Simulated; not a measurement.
# ReS: magnetic states

This session on ReS sets out to relax the cell, then find which magnetic order is lowest, then follow the energy without spin against volume.

Method: DFT PBE, scalar-relativistic, plane waves, PAW.

## Step 1: The structure to begin with

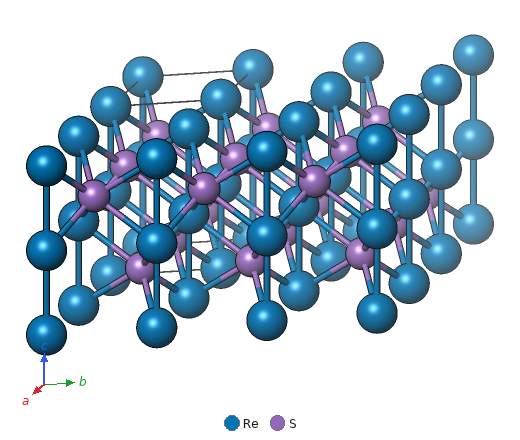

Start, viewed slightly off an axis; rhenium blue, sulfur purple. 3×3×1 cells are drawn. Atoms on the faces are drawn again on the opposite ones.

As a file:

```cif
data_structure
_symmetry_space_group_name_H-M 'P6_3/mmc'
_symmetry_Int_Tables_number 194
_cell_length_a 3.3717
_cell_length_b 3.3717
_cell_length_c 5.2261
_cell_angle_alpha 90.000
_cell_angle_beta 90.000
_cell_angle_gamma 120.000
_cell_volume 51.45
loop_
_atom_site_label
_atom_site_type_symbol
_atom_site_symmetry_multiplicity
_atom_site_Wyckoff_symbol
_atom_site_fract_x
_atom_site_fract_y
_atom_site_fract_z
_atom_site_occupancy
Re1 Re 2 a 0.00000 0.00000 0.00000 1
S1 S 2 c 0.33333 0.66667 0.25000 1
```

The structure is invented: a known structure type filled with these elements, not a reported compound.

## Step 2: A first look at the start

input.yaml

```yaml
crystal:
  lattice:
    - [3.3716900363, 0.0, 0.0]
    - [-1.6858450182, 2.9199692251, 0.0]
    - [0.0, 0.0, 5.2261195563]
  atoms:
    - { symbol: Re, position: [0.0, 0.0, 0.0], spin: 2.0 }
    - { symbol: Re, position: [0.0, 0.0, 0.5], spin: 2.0 }
    - { symbol: S, position: [0.3333333333, 0.6666666667, 0.25] }
    - { symbol: S, position: [0.6666666667, 0.3333333333, 0.75] }
basis:
  ecutwfc: 420
kpoints:
  mp_grid: { grid: [6, 6, 4] }
hamiltonian:
  xc: pbe
scf:
  occupations: { method: gaussian, width: 0.1 }
  lower_state_search: "off"
output:
  forces: true
  stress: true
  eigenvalues: true
  populations: true
magnetization:
  spin_polarized: true
```

The run is started by

```sh
$ dft run input.yaml --threads 1 --pin off --max-ram 2560MiB --backend cpu --events-out ev --progress --plain --runs-dir out
```

Log (excerpt; [...] marks lines left out):

```text
[...]
SCF converged after 15 iterations
Magnetization: -0.0000 μB (21.0000 up, 21.0000 down)
Absolute magnetization: 0.0000 μB (∫|ρ↑−ρ↓|, with the PAW one-centre terms)
Spin contamination: 0.0000 ħ² per cell (⟨S²⟩ above its minimum at these occupations)
Per-site moments (μB) at R_I (Å): [(-3.165763835041222e-6, 0.9670861336767133), (-3.1657638350298033e-6, 0.9670861336767133), (2.4248708543028285e-7, 0.9670861336767133), (2.424870854299332e-7, 0.9670861336767133)]
Free energy (F): -23537.480992 eV
[...]
E sigma→0 (E₀):  -23537.471578 eV
Entropy (-TS):   -0.018828 eV (-4.707 meV/atom)
Fermi energy:    21.297649 eV
[...]
--- Forces (eV/Å), atoms counted from 1 ---
  atom   1  Re     0.00000000     0.00000000     0.00000000
  atom   2  Re     0.00000000     0.00000000     0.00000000
  atom   3  S      0.00000000    -0.00000000     0.00000000
  atom   4  S     -0.00000000     0.00000000    -0.00000000
[...]
--- Stress (GPa, compression-positive) ---
       42.330251       0.000000      -0.000000
        0.000000      42.330251      -0.000000
       -0.000000      -0.000000      51.148943
  P = ⅓ Tr σ = 45.2698 GPa (452.698 kbar)
--- Band table (eV; the first three rows and the last of 42) ---
[...]
--- Löwdin populations: 4 sites ---
  site symbol       q [e]    m [muB]
     0     Re     14.9165    -0.0000
     1     Re     14.9165    -0.0000
     2      S      5.8063     0.0000
     3      S      5.8063     0.0000
  spilling = 0.013199 (of n_electrons = 42.000000)
```

Run time: 6.7 s. Hardware: 1 thread of Arm Neoverse V1, shared host; peak memory 0.32 GiB.

By site:

```
atom  Löwdin electrons
 Re1             14.92
 Re2             14.92
  S3              5.81
  S4              5.81
```

The Löwdin counts miss 0.55 of the 42 electrons, which the atomic orbitals do not span, so they are no charges.

The probe gives pressure 45.3 GPa, largest force 0.00 eV/Å, gap on this mesh none (metal). Stress or forces are large, so a loose relaxation on a coarse mesh comes first.

## Step 3: Rough relaxation on the coarse mesh

input.yaml

```yaml
crystal:
  lattice:
    - [3.3716900363, 0.0, 0.0]
    - [-1.6858450182, 2.9199692251, 0.0]
    - [0.0, 0.0, 5.2261195563]
  atoms:
    - { symbol: Re, position: [0.0, 0.0, 0.0] }
    - { symbol: Re, position: [0.0, 0.0, 0.5] }
    - { symbol: S, position: [0.3333333333, 0.6666666667, 0.25] }
    - { symbol: S, position: [0.6666666667, 0.3333333333, 0.75] }
basis:
  ecutwfc: 420
kpoints:
  mp_grid: { grid: [6, 6, 4] }
hamiltonian:
  xc: pbe
scf:
  occupations: { method: gaussian, width: 0.1 }
output:
  forces: true
  stress: true
  eigenvalues: true
relax:
  adjacent_minimum: "off"
  f_tol: 0.05
  max_steps: 80
  cell: { stress_tol: 0.5 }
```

The run is started by

```sh
$ dft run input.yaml --threads 1 --pin off --max-ram 2560MiB --backend cpu --events-out ev --progress --plain --runs-dir out
```

Log:

```text
Warning: RAYON_NUM_THREADS=1 ignored (pool sized by the plan → 1); use --threads N
Engine: dft, aarch64-unknown-linux-gnu
Pseudopotentials: kind: paw
Pseudopotential: Re, paw, valence charge 15, recommended cutoff 420 eV (normal), Re.paw
Pseudopotential: S, paw, valence charge 6, recommended cutoff 420 eV (normal), S.paw
Functional definition: PBE
  parameter kappa = 0.804
  parameter beta = 0.06672455060314922
  exchange = pbe_x(kappa = kappa, mu = beta*pi^2/3)
  correlation = pbe_c(beta = beta)
Crystal: 4 atoms, lattice volume = 51.452 Å³
Basis set: ecut = 420 eV, 989 PW (Γ), exchange–correlation on 48×48×72 points (8 copies of the dense FFT grid, shifted against one another)
Bands: 26, of which v1, the nominal top of the filled ones, is band 21 counted from 1 (20 counted from 0)
Symmetry: 24 space group operations
Space group: P63/mmc (ITA 194), of the structure as read, at distance tolerance 3.7e-5 Å
k-points: 21 of 144
Non-local potential: Re, projectors of the file, l = 0: 3, l = 1: 2, l = 2: 2, l = 3: 1
Non-local potential: S, projectors of the file, l = 0: 2, l = 1: 2, l = 2: 2
PAW form: soft (Blöchl's): semilocal exchange-correlation on the pseudo side does not see the compensation charge
PAW one-centre angular grid: Re, 590 points (default); XC on 64 Gauss nodes
PAW one-centre angular grid: S, 110 points (default); XC on 64 Gauss nodes
Initial density: superposition of atomic densities (neutral atoms: chi_scale 0, normalization atom), corrected by the library's trained network
Initial wavefunctions: pseudopotential atomic-orbital guess
Functional: x = pbe(κ = 0.804, μ = 0.2195149727645171), c = pbe(β = 0.06672455060314922)
SCF iter   1: F=—  HF=-23537.487890 eV  |F-HF|=—  |Δ(HF+E_count)|=         —  Δρ=1.23e-2  dr2=2.76e-2  ethr=1.77e-3  ⟨swp⟩=5.2  Hψ=2372  notcnv=0
preconditioner: auto → Resta (q_TF=auto, 2.638 Å⁻¹)  ε∞=9.6  [insulator: Δε(μ)=0.103 eV  Ē_g=8.991 eV  σ=0.100 eV  W_gap=0.52  n_scr=22 (ndim 8)  ℏωp=26.4 eV  f_vac=0.000  D(μ)=3.75/eV (n_scr^D=36)  ε∞_Penn≈9.6]
SCF iter   2: F=—  HF=-23537.481185 eV  |F-HF|=—  |Δ(HF+E_count)|=   6.71e-3  Δρ=6.70e-3  dr2=8.60e-3  ethr=6.58e-5  ⟨swp⟩=1.1  Hψ=717  notcnv=0
SCF iter   3: F=—  HF=-23537.480904 eV  |F-HF|=—  |Δ(HF+E_count)|=   2.81e-4  Δρ=5.49e-4  dr2=8.37e-5  ethr=2.05e-5  ⟨swp⟩=2.3  Hψ=810  notcnv=0
SCF iter   4: F=—  HF=-23537.480989 eV  |F-HF|=—  |Δ(HF+E_count)|=   8.48e-5  Δρ=1.23e-4  dr2=5.21e-6  ethr=1.99e-7  ⟨swp⟩=2.2  Hψ=844  notcnv=0
SCF iter   5: F=—  HF=-23537.480991 eV  |F-HF|=—  |Δ(HF+E_count)|=   2.13e-6  Δρ=3.31e-5  dr2=3.54e-7  ethr=1.24e-8  ⟨swp⟩=2.7  Hψ=857  notcnv=0
SCF iter   6: F=-23537.480992 eV  HF=-23537.480992 eV  |F-HF|=7.39e-9  |Δ(HF+E_count)|=   1.99e-7  Δρ=6.94e-6  dr2=1.57e-8  ethr=2.38e-10  ⟨swp⟩=6.4  Hψ=2242  notcnv=0
SCF 1 converged in 6 iterations: F = -23537.480992 eV  dr2 = 1.57e-8
relax step   1: F+E_penalty+E_count = -23537.48099154 eV  Δ(F+E_penalty+E_count) = +0.000e0 eV  max|allowed force component| = 3.007e-17 eV/Å  Δτ_max = 0.0000 Å  P = +45.270 GPa  Ω = 51.452 Å³  (6 SCF iters, dr2 threshold 1.00e-7 eV, accepted)
Crystal: 4 atoms, lattice volume = 57.860 Å³
Basis set: ecut = 420 eV, 1105 PW (Γ), exchange–correlation on 48×48×72 points (8 copies of the dense FFT grid, shifted against one another)
Initial density: handed on by an earlier stage of this run
Initial wavefunctions: those handed on with the density
iter 1 solved again at ethr=9.84e-5 eV; its pass at ethr=3.10e-3 eV (dr2=4.13e-2 eV) is discarded
SCF iter   1: F=—  HF=-23538.435252 eV  |F-HF|=—  |Δ(HF+E_count)|=         —  Δρ=7.71e-3  dr2=4.29e-2  ethr=9.84e-5  ⟨swp⟩=1.5  Hψ=2789  notcnv=0
preconditioner: auto → Kerker (q_TF=auto, 2.586 Å⁻¹)  [metal: Δε(μ)=0.054 eV  Ē_g=8.109 eV  σ=0.100 eV  W_gap=0.28  n_scr=22 (ndim 8)  ℏωp=24.9 eV  f_vac=0.000  D(μ)=4.68/eV (n_scr^D=54)]
SCF iter   2: F=—  HF=-23538.429267 eV  |F-HF|=—  |Δ(HF+E_count)|=   5.98e-3  Δρ=4.92e-3  dr2=1.95e-2  ethr=9.84e-5  ⟨swp⟩=1.0  Hψ=546  notcnv=0
SCF iter   3: F=—  HF=-23538.425303 eV  |F-HF|=—  |Δ(HF+E_count)|=   3.96e-3  Δρ=1.06e-3  dr2=7.13e-4  ethr=4.64e-5  ⟨swp⟩=2.3  Hψ=750  notcnv=0
SCF iter   4: F=—  HF=-23538.425627 eV  |F-HF|=—  |Δ(HF+E_count)|=   3.25e-4  Δρ=2.57e-4  dr2=3.20e-5  ethr=1.70e-6  ⟨swp⟩=2.1  Hψ=761  notcnv=0
SCF iter   5: F=—  HF=-23538.425601 eV  |F-HF|=—  |Δ(HF+E_count)|=   2.62e-5  Δρ=6.18e-5  dr2=2.07e-6  ethr=7.63e-8  ⟨swp⟩=2.0  Hψ=787  notcnv=0
SCF iter   6: F=-23538.425603 eV  HF=-23538.425603 eV  |F-HF|=1.39e-9  |Δ(HF+E_count)|=   2.26e-6  Δρ=1.14e-5  dr2=6.99e-8  ethr=9.52e-10  ⟨swp⟩=6.6  Hψ=2311  notcnv=0
SCF 2 converged in 6 iterations: F = -23538.425603 eV  dr2 = 6.99e-8
relax step   2: F+E_penalty+E_count = -23538.42560332 eV  Δ(F+E_penalty+E_count) = -9.446e-1 eV  max|allowed force component| = 1.966e-17 eV/Å  Δτ_max = 0.0000 Å  P = +5.970 GPa  Ω = 57.860 Å³  energy of the carried Pulay correction = -3.942e-3 eV  (6 SCF iters, dr2 threshold 4.00e-7 eV, accepted)
Crystal: 4 atoms, lattice volume = 59.211 Å³
Basis set: ecut = 420 eV, 1141 PW (Γ), exchange–correlation on 48×48×72 points (8 copies of the dense FFT grid, shifted against one another)
iter 1 solved again at ethr=8.86e-6 eV; its pass at ethr=3.10e-3 eV (dr2=3.72e-3 eV) is discarded
SCF iter   1: F=—  HF=-23538.468441 eV  |F-HF|=—  |Δ(HF+E_count)|=         —  Δρ=3.00e-3  dr2=3.99e-3  ethr=8.86e-6  ⟨swp⟩=2.2  Hψ=2915  notcnv=0
preconditioner: auto → Kerker (q_TF=auto, 2.577 Å⁻¹)  [metal: Δε(μ)=0.014 eV  Ē_g=7.925 eV  σ=0.100 eV  W_gap=0.08  n_scr=22 (ndim 8)  ℏωp=24.6 eV  f_vac=0.000  D(μ)=4.11/eV (n_scr^D=36)]
SCF iter   2: F=—  HF=-23538.467772 eV  |F-HF|=—  |Δ(HF+E_count)|=   6.69e-4  Δρ=1.72e-3  dr2=1.37e-3  ethr=8.86e-6  ⟨swp⟩=1.0  Hψ=547  notcnv=0
SCF iter   3: F=—  HF=-23538.467480 eV  |F-HF|=—  |Δ(HF+E_count)|=   2.92e-4  Δρ=2.45e-4  dr2=2.98e-5  ethr=3.26e-6  ⟨swp⟩=2.6  Hψ=878  notcnv=0
SCF iter   4: F=—  HF=-23538.467460 eV  |F-HF|=—  |Δ(HF+E_count)|=   1.98e-5  Δρ=5.94e-5  dr2=2.39e-6  ethr=7.09e-8  ⟨swp⟩=2.6  Hψ=829  notcnv=0
iter 5 did not close the SCF: its close was put off for the readings that it lacked (scf_convergence_deferred on its scf_iter line)
SCF iter   5: F=-23538.467462 eV  HF=-23538.467462 eV  |F-HF|=9.83e-8  |Δ(HF+E_count)|=   1.34e-6  Δρ=1.75e-5  dr2=2.28e-7  ethr=5.69e-9  ⟨swp⟩=2.0  Hψ=757  notcnv=0
SCF iter   6: F=-23538.467462 eV  HF=-23538.467462 eV  |F-HF|=1.92e-9  |Δ(HF+E_count)|=   1.36e-7  Δρ=3.78e-6  dr2=7.43e-9  ethr=5.43e-10  ⟨swp⟩=2.4  Hψ=1893  notcnv=0
the search or the solves at the SCF's close seem to have found levels that the self-consistency loop had missed (the run counts 1). By its estimate they hold under 1e-12 electrons; where the run keeps them, the occupations were computed again with them
SCF 3 converged in 6 iterations: F = -23538.467462 eV  dr2 = 7.43e-9
relax step   3: F+E_penalty+E_count = -23538.46746171 eV  Δ(F+E_penalty+E_count) = -4.186e-2 eV  max|allowed force component| = 2.486e-17 eV/Å  Δτ_max = 0.0000 Å  P = +1.443 GPa  Ω = 59.211 Å³  energy of the carried Pulay correction = -4.639e-3 eV  (6 SCF iters, dr2 threshold 4.00e-7 eV, accepted)
[... 11 lines left out ...]
relax step   4: F+E_penalty+E_count = -23538.47591892 eV  Δ(F+E_penalty+E_count) = -8.457e-3 eV  max|allowed force component| = 2.776e-17 eV/Å  Δτ_max = 0.0000 Å  P = +0.236 GPa  Ω = 59.743 Å³  energy of the carried Pulay correction = -4.889e-3 eV  (6 SCF iters, dr2 threshold 4.00e-7 eV, accepted)
[... 12 lines left out ...]
relax step   5: F+E_penalty+E_count = -23538.48004050 eV  Δ(F+E_penalty+E_count) = -4.122e-3 eV  max|allowed force component| = 5.493e-17 eV/Å  Δτ_max = 0.0000 Å  P = -1.392 GPa  Ω = 61.521 Å³  energy of the carried Pulay correction = -5.590e-3 eV  (6 SCF iters, dr2 threshold 4.00e-7 eV, accepted)
[... 12 lines left out ...]
relax step   6: F+E_penalty+E_count = -23538.48612298 eV  Δ(F+E_penalty+E_count) = -6.082e-3 eV  max|allowed force component| = 1.330e-17 eV/Å  Δτ_max = 0.0000 Å  P = -0.213 GPa  Ω = 60.215 Å³  energy of the carried Pulay correction = -5.078e-3 eV  (6 SCF iters, dr2 threshold 4.00e-7 eV, accepted)
[... 12 lines left out ...]
relax step   7: F+E_penalty+E_count = -23538.49479518 eV  Δ(F+E_penalty+E_count) = -8.672e-3 eV  max|allowed force component| = 3.874e-17 eV/Å  Δτ_max = 0.0000 Å  P = +0.164 GPa  Ω = 60.436 Å³  energy of the carried Pulay correction = -5.130e-3 eV  (6 SCF iters, dr2 threshold 4.00e-7 eV, accepted)
[... 11 lines left out ...]
relax step   8: F+E_penalty+E_count = -23538.37119068 eV  Δ(F+E_penalty+E_count) = +1.236e-1 eV  max|allowed force component| = 2.776e-17 eV/Å  Δτ_max = 0.0000 Å  P = +1.788 GPa  Ω = 61.407 Å³  energy of the carried Pulay correction = -5.409e-3 eV  (6 SCF iters, dr2 threshold 4.00e-7 eV, rejected (line search))
[... 12 lines left out ...]
relax step   9: F+E_penalty+E_count = -23538.49895271 eV  Δ(F+E_penalty+E_count) = -4.158e-3 eV  max|allowed force component| = 2.313e-17 eV/Å  Δτ_max = 0.0000 Å  P = -0.060 GPa  Ω = 60.723 Å³  energy of the carried Pulay correction = -5.238e-3 eV  (7 SCF iters, accepted)
Basis set: ecut = 420 eV, 1169 PW (Γ), exchange–correlation on 50×50×72 points (8 copies of the dense FFT grid, shifted against one another)
Initial wavefunctions: pseudopotential atomic-orbital guess (no wavefunctions were taken with the density)
iter 1 solved again at ethr=2.12e-7 eV; its pass at ethr=3.10e-3 eV (dr2=8.89e-5 eV) is discarded
SCF iter   1: F=—  HF=-23538.508289 eV  |F-HF|=—  |Δ(HF+E_count)|=         —  Δρ=3.66e-4  dr2=8.36e-6  ethr=2.12e-7  ⟨swp⟩=3.2  Hψ=3769  notcnv=0
preconditioner: auto → Resta (q_TF=auto, 2.566 Å⁻¹)  ε∞=10.8  [insulator: Δε(μ)=0.134 eV  Ē_g=7.767 eV  σ=0.100 eV  W_gap=0.66  n_scr=22 (ndim 8)  ℏωp=24.3 eV  f_vac=0.000  D(μ)=2.14/eV (n_scr^D=22)  ε∞_Penn≈10.8]
SCF iter   2: F=—  HF=-23538.508449 eV  |F-HF|=—  |Δ(HF+E_count)|=   1.59e-4  Δρ=1.96e-4  dr2=2.39e-6  ethr=1.99e-8  ⟨swp⟩=2.7  Hψ=859  notcnv=0
SCF iter   3: F=—  HF=-23538.508459 eV  |F-HF|=—  |Δ(HF+E_count)|=   1.03e-5  Δρ=7.94e-6  dr2=1.17e-8  ethr=5.70e-9  ⟨swp⟩=2.2  Hψ=858  notcnv=0
iter 4 did not close the SCF: its close was put off for the readings that it lacked (scf_convergence_deferred on its scf_iter line)
SCF iter   4: F=-23538.508459 eV  HF=-23538.508459 eV  |F-HF|=1.06e-10  |Δ(HF+E_count)|=   5.78e-9  Δρ=9.85e-7  dr2=4.09e-10  ethr=2.78e-11  ⟨swp⟩=2.0  Hψ=939  notcnv=0
iter 5 did not close the SCF: its close was put off for the readings that it lacked (scf_convergence_deferred on its scf_iter line)
SCF iter   5: F=-23538.508459 eV  HF=-23538.508459 eV  |F-HF|=0.00e0  |Δ(HF+E_count)|=  1.09e-11  Δρ=2.00e-7  dr2=2.25e-11  ethr=1.00e-12  ⟨swp⟩=2.4  Hψ=813  notcnv=0
SCF iter   6: F=-23538.508459 eV  HF=-23538.508459 eV  |F-HF|=7.28e-12  |Δ(HF+E_count)|=  1.46e-11  Δρ=3.15e-8  dr2=6.03e-13  ethr=1.00e-12  ⟨swp⟩=2.0  Hψ=1301  notcnv=0
SCF 10 converged in 6 iterations: F = -23538.508459 eV  dr2 = 6.03e-13
relax step  10: F+E_penalty+E_count = -23538.50845884 eV  Δ(F+E_penalty+E_count) = -9.506e-3 eV  max|allowed force component| = 2.313e-17 eV/Å  Δτ_max = 0.0000 Å  P = +0.124 GPa  Ω = 60.723 Å³  stress off target by 2.56e-1 GPa  SCF on the basis re-selected at this cell (its energy is not comparable with the rows above)  (6 SCF iters)
basis re-selected at this cell: Δ(F+E_penalty+E_count) = -9.506e-3 eV, ΔP = +0.185 GPa vs the last step (what re-selecting the basis moved, of the pressure what is left beyond the Pulay correction that the steps carried, after the strain that the cell walked since its last selection, with what the two solves' SCF thresholds leave and, on support functions, any second-order correction that the steps lacked; it is no measure of the basis error at this ecutwfc). The dense FFT grid was sized anew with the basis: this SCF ran on 25×25×36 points, the steps before it on 24×24×36, so part of this shift can come from that change (see relax.cell in the input reference). This SCF's stress stands 2.56e-1 GPa from its target on what of the cell is left free (relax.cell.stress_tol is 5.00e-1 GPa) and its largest allowed force component is 2.31e-17 eV/Å (relax.f_tol is 5.00e-2 eV/Å): within both
SCF converged after 6 iterations
Free energy (F): -23538.508459 eV
Harris-Foulkes:  -23538.508459 eV  (|F-HF|=7.28e-12)
Internal energy: -23538.497744 eV  (E = F + TS)
E sigma→0 (E₀):  -23538.503101 eV
Entropy (-TS):   -0.010715 eV (-2.679 meV/atom)
Fermi energy:    17.448822 eV
--- Per-component energies (eV) ---
  E_band       = -249.636545
  E_kinetic    = 1304.938275
  E_local      = -2397.442534  (includes V_loc(G=0)·N_el)
  E_nonlocal   = 158.499673
  E_hartree    = 883.076347
  E_xc         = -1002.219574
  E_vxc        = -783.952782  (∫ρ·V_xc dr)
  E_paw        = -18520.406743  (= ΣΔE_a)
  E_vpaw       = -297.831701  (= ΣTr[D̂ρ^β])
  E_aug_tail   = -0.000152  (compensation charges beyond the density's cutoff)
  E_ewald      = -3964.943037
  E_smearing   = -0.010715  (= −TS)
  E_closure    = 0.000000  (closes the sum)
  Σ components = -23538.508459   (vs F -23538.508459, Δ=0.00e0)
--- Forces (eV/Å), atoms counted from 1 ---
  atom   1  Re    -0.00000000    -0.00000000     0.00000000
  atom   2  Re     0.00000000     0.00000000     0.00000000
  atom   3  S      0.00000000     0.00000000    -0.00000000
  atom   4  S     -0.00000000    -0.00000000     0.00000000
  max |Σ_I F_I| component: 6.31e-30 eV/Å
--- Stress (GPa, compression-positive) ---
        0.256044      -0.000000       0.000000
       -0.000000       0.256044      -0.000000
        0.000000      -0.000000      -0.138841
  P = ⅓ Tr σ = 0.1244 GPa (1.244 kbar)
--- Band table (eV; the first three rows and the last of 21) ---
  k-point 0: bands = ["-62.7592", "-62.6792", "-25.4292", "-24.6764", "-24.6764", "-24.5475", "-24.5475", "-24.3292", "0.6575", "3.2804", "8.6286", "10.0520", "10.0520", "12.0725", "13.9523", "13.9523", "14.0780", "14.0780", "15.0927", "15.2141", "15.2141", "18.6745", "18.6745", "19.5072", "20.0434", "22.3306"]
  k-point 1: bands = ["-62.7475", "-62.6910", "-25.2766", "-24.6578", "-24.6578", "-24.5666", "-24.5666", "-24.4994", "0.9472", "2.7270", "9.4837", "10.3763", "10.3763", "12.4975", "12.7300", "12.7300", "14.3157", "14.3331", "14.3331", "16.3034", "16.3034", "18.1237", "18.1237", "18.4170", "21.2954", "21.4995"]
  k-point 2: bands = ["-62.7193", "-62.7193", "-24.8969", "-24.8969", "-24.6124", "-24.6124", "-24.6124", "-24.6124", "1.7281", "1.7281", "11.3011", "11.3011", "11.3076", "11.3076", "11.3076", "11.3076", "15.3948", "15.3948", "15.3948", "15.3948", "15.6969", "15.6969", "19.6222", "19.6222", "19.6222", "19.6222"]
  k-point 20: bands = ["-62.7180", "-62.7180", "-24.8872", "-24.8872", "-24.6513", "-24.6513", "-24.6484", "-24.6484", "2.5726", "2.5726", "9.8525", "9.8525", "10.4646", "10.4646", "11.5851", "11.5851", "15.8083", "15.8083", "15.8625", "15.8625", "17.7410", "17.7410", "18.0849", "18.0849", "21.5266", "21.5266"]
--- Relaxed structure (9 steps of the walk, 8 accepted, 1 SCFs on fresh bases) ---
  F+E_penalty+E_count = -23538.50845884 eV   max|allowed force component| = 2.313e-17 eV/Å   (the final SCF, on the basis selected at the relaxed cell)
  cell:  # Å, volume = 60.7228 Å³
    - [3.667424610851963, 3.1399476631350686e-11, 9.893441170609367e-34]
    - [-1.8337123054531743, 3.1760828794463594, -5.576718481304509e-34]
    - [6.314343335430288e-34, -8.56946595522682e-34, 5.21313013945128]
  atoms:
    - { symbol: Re, position: [-4.994146278041211e-34, 7.411596833614688e-35, -2.6506573780370437e-34] }
    - { symbol: Re, position: [-2.643975457689868e-33, 1.8464580780727654e-35, 0.49999999999999994] }
    - { symbol: S, position: [0.3333333333333334, 0.6666666666666667, 0.24999999999999997] }
    - { symbol: S, position: [0.6666666666666665, 0.33333333333333337, 0.75] }
```

Wall time 18 s (1 thread of Arm Neoverse V1, shared host); peak memory 0.33 GiB.

The steps of the relaxation:

| step | energy from step 1 (eV/cell) | largest force component (eV/Å) | pressure (GPa) | volume (Å³) |
| --- | --- | --- | --- | --- |
| 1 | 0.0000 | 0.0000 | 45.27 | 51.45 |
| 2 | -0.9446 | 0.0000 | 5.97 | 57.86 |
| 3 | -0.9865 | 0.0000 | 1.44 | 59.21 |
| 4 | -0.9949 | 0.0000 | 0.24 | 59.74 |
| 5 | -0.9990 | 0.0000 | -1.39 | 61.52 |
| 6 | -1.0051 | 0.0000 | -0.21 | 60.22 |
| 7 | -1.0138 | 0.0000 | 0.16 | 60.44 |
| 8 | -0.8902 | 0.0000 | 1.79 | 61.41 |
| 9 | -1.0180 | 0.0000 | -0.06 | 60.72 |
| 10 | -1.0275 | 0.0000 | 0.12 | 60.72 |

Step 1 is the start. Step 10 repeats the geometry before it on a plane-wave basis chosen anew for that cell, so its energy need not be comparable with the rows above. Step 8 was tried and not accepted.

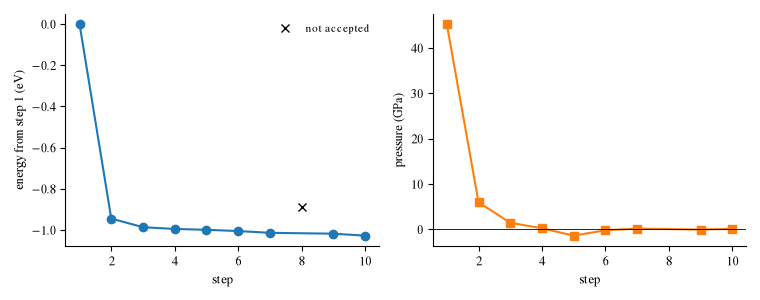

Energy and pressure along the relaxation.

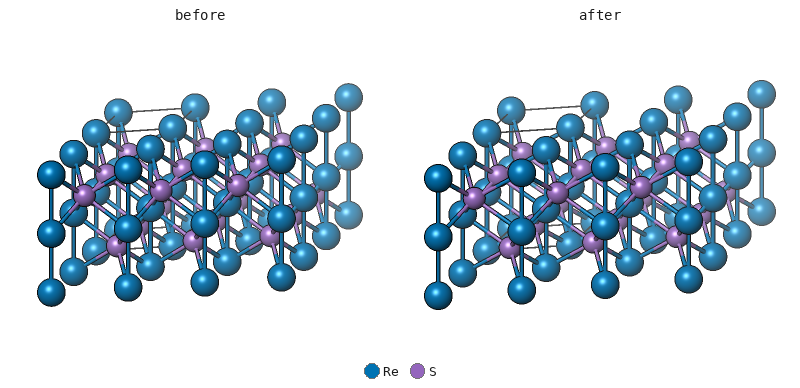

The structure before (left) and after (right) the relaxation, drawn at the same scale.

|  | before | after | change |
| --- | --- | --- | --- |
| a (Å) | 3.372 | 3.667 | +8.8 % |
| b (Å) | 3.372 | 3.667 | +8.8 % |
| c (Å) | 5.226 | 5.213 | -0.2 % |
| volume (Å³/atom) | 12.86 | 15.18 | +18.0 % |
| shortest distance (Å) | 2.344 | 2.486 | +6.1 % |
| space group (0.01 Å) | P6_3/mmc | P6_3/mmc | same |

The run keeps the 24 symmetry operations of the start, so it could not have lowered the symmetry.

(Continued in part 2 of 3.)
